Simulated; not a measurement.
# CO on a two-dimensional sheet of MoS₂ of the 1T type: a probe moved over the surface at fixed height, part 2 of 2

How does the energy of CO on a two-dimensional sheet of MoS₂ of the 1T type (3 atoms of substrate and one adsorbate in a 1 × 1 cell) change over two coordinates at once? A grid of runs gives the map.

DFT PBE+D3(BJ), scalar-relativistic, plane waves, PAW.

## 9. Point (1/6, 2/6) of the map's two axes

input.yaml

```yaml
crystal:
  lattice:
    - [3.1348070126, 0.0, 0.0]
    - [-1.5674035063, 2.7148225088, 0.0]
    - [0.0, 0.0, 21.7688988493]
  atoms:
    - { symbol: Mo, position: [0.0, 0.0, 0.2576818177] }
    - { symbol: S, position: [0.3333333333, 0.6666666667, 0.3316152507] }
    - { symbol: S, position: [0.6666666667, 0.3333333333, 0.1837483847] }
    - { symbol: O, position: [0.5, 1.0, 0.4878013777] }
    - { symbol: C, position: [0.5, 1.0, 0.5406290383] }
basis:
  ecutwfc: 420
kpoints:
  mp_grid: { grid: [9, 9, 1] }
hamiltonian:
  xc: pbe
  dispersion: d3bj
scf:
  occupations: { method: gaussian, width: 0.1 }
output:
  forces: true
  eigenvalues: true
efield:
  axis: 3
  dipole_correction: true
  ramp_width: 0.04
```

Launch:

```console
dft run input.yaml --threads 1 --pin off --max-ram 3072MiB --backend cpu --events-out ev --progress --plain --runs-dir out
```

What it wrote, shortened:

```text
[...]
SCF converged after 8 iterations
Free energy (F): -7579.568879 eV
[...]
E sigma→0 (E₀):  -7579.566595 eV
Entropy (-TS):   -0.004569 eV (-0.914 meV/atom)
Fermi energy:    0.598290 eV
Dipole field:    D = -0.020208 V/Å  (p = -0.020689 e·Å, saw-weighted, corrected)
Work function:   Φ+ = 5.5916 eV   Φ− = 5.1517 eV
Levels:          The Fermi level and band energies are counted from a zero that moves with the ramp; work functions are not
[...]
--- Forces (eV/Å), atoms counted from 1 ---
  atom   1  Mo     0.00000000    -0.00158317     0.01383340
  atom   2  S      0.00000000    -0.01057085    -0.03474533
  atom   3  S     -0.00000000    -0.00059454     0.03259255
  atom   4  O      0.00000000     0.01571353     1.58966960
  atom   5  C     -0.00000000    -0.00296540    -1.60141177
[...]
--- Band table (eV; the first three rows and the last of 25) ---
  k-point 0: bands = ["-61.0911", "-35.1676", "-35.0295", "-35.0294", "-23.9297", "-14.3073", "-13.1933", "-9.2058", "-5.8182", "-5.6630", "-5.6625", "-4.8340", "-3.0305", "-3.0305", "-2.4358", "-0.4582", "-0.1732", "-0.1732", "0.6218", "0.6218", "3.8992", "3.8994", "4.5931"]
[...]
```

It took 8.4 s on 1 thread of Intel Xeon Platinum 8124M at 3.00GHz (Skylake/Cascade Lake), shared host; peak memory 0.44 GiB.

Read from this run: work function 5.59 eV (top face), 5.15 eV (bottom face); dipole along +c -0.021 e·Å per cell.

## 10. Grid point (2/6, 1/6) of the map's two axes

Changes to input.yaml since step 9:

```diff
@@ -9,4 +9,4 @@
     - { symbol: S, position: [0.6666666667, 0.3333333333, 0.1837483847] }
-    - { symbol: O, position: [0.5, 1.0, 0.4878013777] }
-    - { symbol: C, position: [0.5, 1.0, 0.5406290383] }
+    - { symbol: O, position: [0.6666666667, 0.8333333333, 0.4878013777] }
+    - { symbol: C, position: [0.6666666667, 0.8333333333, 0.5406290383] }
 basis:
```

Launch:

```console
dft run input.yaml --threads 1 --pin off --max-ram 3072MiB --backend cpu --events-out ev --progress --plain --runs-dir out
```

What it wrote, shortened:

```text
[...]
SCF converged after 8 iterations
Free energy (F): -7579.569484 eV
[...]
E sigma→0 (E₀):  -7579.567194 eV
Entropy (-TS):   -0.004579 eV (-0.916 meV/atom)
Fermi energy:    0.593320 eV
Dipole field:    D = -0.020649 V/Å  (p = -0.021141 e·Å, saw-weighted, corrected)
Work function:   Φ+ = 5.6019 eV   Φ− = 5.1524 eV
Levels:          The Fermi level and band energies are counted from a zero that moves with the ramp; work functions are not
[...]
--- Forces (eV/Å), atoms counted from 1 ---
  atom   1  Mo    -0.00242344    -0.00139917     0.01374760
  atom   2  S     -0.00986153    -0.00569356    -0.03271170
  atom   3  S     -0.00013173    -0.00007605     0.03250198
  atom   4  O      0.01573674     0.00908561     1.58680815
  atom   5  C     -0.00332014    -0.00191688    -1.60033444
[...]
--- Band table (eV; the first three rows and the last of 25) ---
  k-point 0: bands = ["-61.0954", "-35.1721", "-35.0339", "-35.0336", "-23.9248", "-14.3116", "-13.1976", "-9.2012", "-5.8223", "-5.6581", "-5.6576", "-4.8289", "-3.0349", "-3.0348", "-2.4397", "-0.4624", "-0.1776", "-0.1775", "0.6173", "0.6176", "3.8949", "3.8951", "4.5983"]
[...]
```

Run time: 8.2 s. Hardware: 1 thread of Intel Xeon Platinum 8124M at 3.00GHz (Skylake/Cascade Lake), shared host; peak memory 0.44 GiB.

From the log: work function 5.60 eV (top face), 5.15 eV (bottom face); dipole along +c -0.021 e·Å per cell.

## 11. Grid point (1/6, 4/6) of the map's two axes

Changes to input.yaml since step 10:

```diff
@@ -9,4 +9,4 @@
     - { symbol: S, position: [0.6666666667, 0.3333333333, 0.1837483847] }
-    - { symbol: O, position: [0.6666666667, 0.8333333333, 0.4878013777] }
-    - { symbol: C, position: [0.6666666667, 0.8333333333, 0.5406290383] }
+    - { symbol: O, position: [0.5, 1.3333333333, 0.4878013777] }
+    - { symbol: C, position: [0.5, 1.3333333333, 0.5406290383] }
 basis:
```

Launch:

```console
dft run input.yaml --threads 1 --pin off --max-ram 3072MiB --backend cpu --events-out ev --progress --plain --runs-dir out
```

What it wrote, shortened:

```text
[...]
SCF converged after 8 iterations
Free energy (F): -7579.573576 eV
[...]
E sigma→0 (E₀):  -7579.571298 eV
Entropy (-TS):   -0.004555 eV (-0.911 meV/atom)
Fermi energy:    0.587895 eV
Dipole field:    D = -0.021226 V/Å  (p = -0.021732 e·Å, saw-weighted, corrected)
Work function:   Φ+ = 5.6133 eV   Φ− = 5.1513 eV
Levels:          The Fermi level and band energies are counted from a zero that moves with the ramp; work functions are not
[...]
--- Forces (eV/Å), atoms counted from 1 ---
  atom   1  Mo    -0.00023554     0.00065179     0.01575147
  atom   2  S     -0.00392222     0.00283446    -0.01901532
  atom   3  S     -0.00040017     0.00005469     0.03324230
  atom   4  O      0.00538042    -0.00447236     1.57332695
  atom   5  C     -0.00082227     0.00093112    -1.60333374
[...]
--- Band table (eV; the first three rows and the last of 41) ---
  k-point 0: bands = ["-61.1020", "-35.1783", "-35.0405", "-35.0404", "-23.9186", "-14.3179", "-13.2037", "-9.1944", "-5.8285", "-5.6519", "-5.6515", "-4.8227", "-3.0415", "-3.0414", "-2.4474", "-0.4697", "-0.1841", "-0.1840", "0.6110", "0.6112", "3.8886", "3.8887", "4.6046"]
[...]
```

It took 11 s on 1 thread of Intel Xeon Platinum 8124M at 3.00GHz (Skylake/Cascade Lake), shared host; peak memory 0.48 GiB.

From the log: work function 5.61 eV (top face), 5.15 eV (bottom face); dipole along +c -0.022 e·Å per cell.

## 12. All points together

10 points were computed, 26 more follow by symmetry. Energies in meV, from the lowest computed point:

| position of O4 along the second surface vector, from above S2 ↓, position of O4 along the first surface vector, from above S2 → | 0/6 | 1/6 | 2/6 | 3/6 | 4/6 | 5/6 |
| --- | --- | --- | --- | --- | --- | --- |
| 5/6 | 12.6 | 7.8 | 3.1 | 3.1 | 7.8 | 12.6 |
| 4/6 | 5.8 | 3.1 | 1.8 | 3.1 | 5.8 | 7.2 |
| 3/6 | 2.4 | 3.1 | 3.1 | 2.4 | 1.9 | 1.9 |
| 2/6 | 5.8 | 7.8 | 5.8 | 1.9 | 0.0 | 1.9 |
| 1/6 | 12.6 | 12.6 | 7.2 | 1.9 | 1.9 | 7.2 |
| 0/6 | 16.1 | 12.6 | 5.8 | 2.4 | 5.8 | 12.6 |

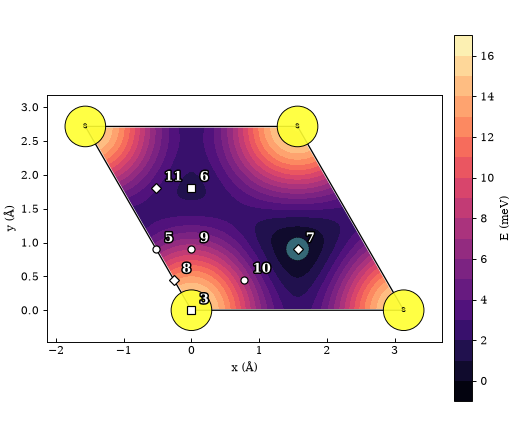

The map; numbers mark the steps of this session that print a point's run. In the figure: filled contours, labelled circles for the atoms of the top layer and small dashed ones for the second layer, the outline of one cell of the plane.

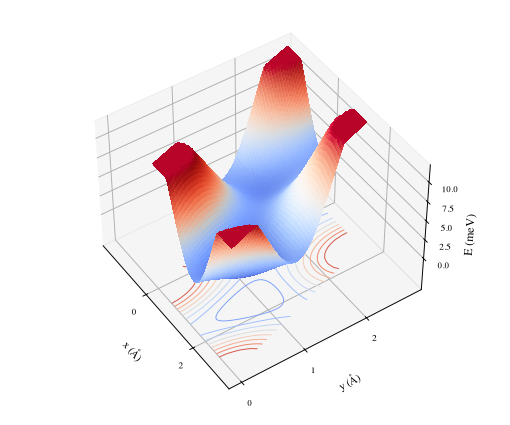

The same map in relief. In the figure: a relief with its contours projected below, the highest walls cut off. Between grid points the surface is interpolated.

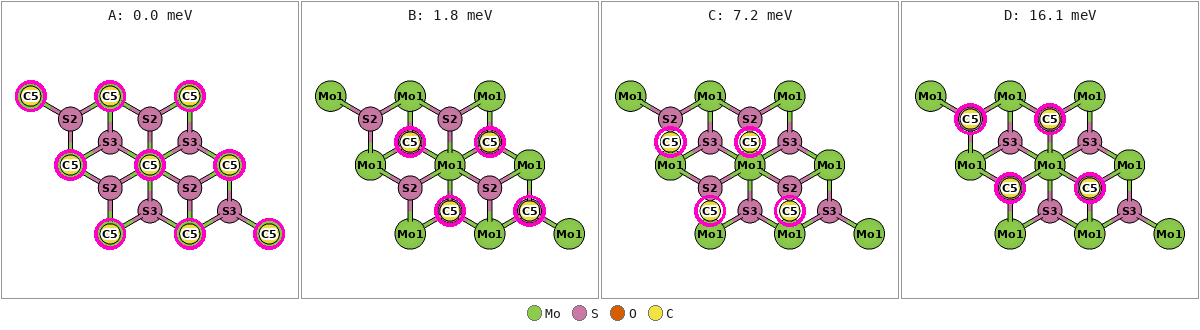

Structures on the grid, at one scale: A at (4/6, 2/6) of the map's two axes; B at (2/6, 4/6) of the map's two axes; C at (5/6, 4/6) of the map's two axes; D at (0/6, 0/6) of the map's two axes. Rings mark the moved atoms.

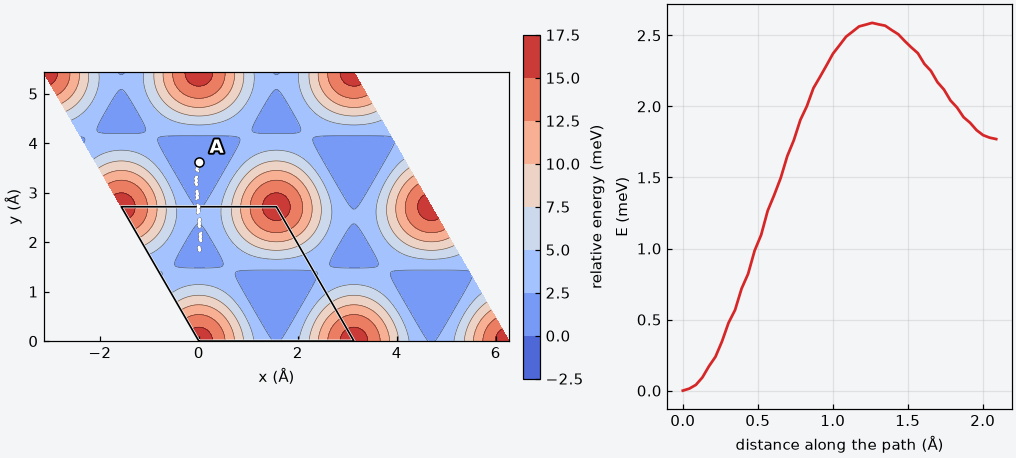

The easiest path on the interpolated surface, from A. The picture shows filled contours, a line along the lowest path, the outline of one cell of the 2 × 2 shown, the energy along the path at the right.

## 13. What came out

What follows sums up all 2 parts.

| quantity | value |
| --- | --- |
| lowest point | a threefold hollow over a second-layer Mo atom, (4/6, 2/6) of the map's two axes |
| highest computed point | (0/6, 0/6) of the map's two axes, 16.1 meV above the lowest |
| time for all points | 85 s on 1 thread, shared host |
| step 4, run with occupations.method fermi_dirac, occupations.width 0.05 (against step 3) | +0.1 meV/atom |

What this shows: The lowest computed point is at a threefold hollow over a second-layer Mo atom, (4/6, 2/6) of the map's two axes. There is a further well near a threefold hollow over a third-layer S atom, (2/6, 4/6) of the map's two axes (1.8 meV above the lowest at that grid point). The highest computed point, the top site over a surface S atom, (0/6, 0/6) of the map's two axes, lies 16.1 meV above the lowest. On the interpolated surface the easiest way out of the lowest well to the well at a threefold hollow over a third-layer S atom, (2/6, 4/6) of the map's two axes passes a barrier of about 2.6 meV. The runs have no spin polarisation; a magnetic state may lie lower. The host is rigid and the atom is kept to this plane, so wells and barriers of the map are not those of diffusion. Spin polarisation is off in the runs that give these values; a magnetic solution could lie lower.
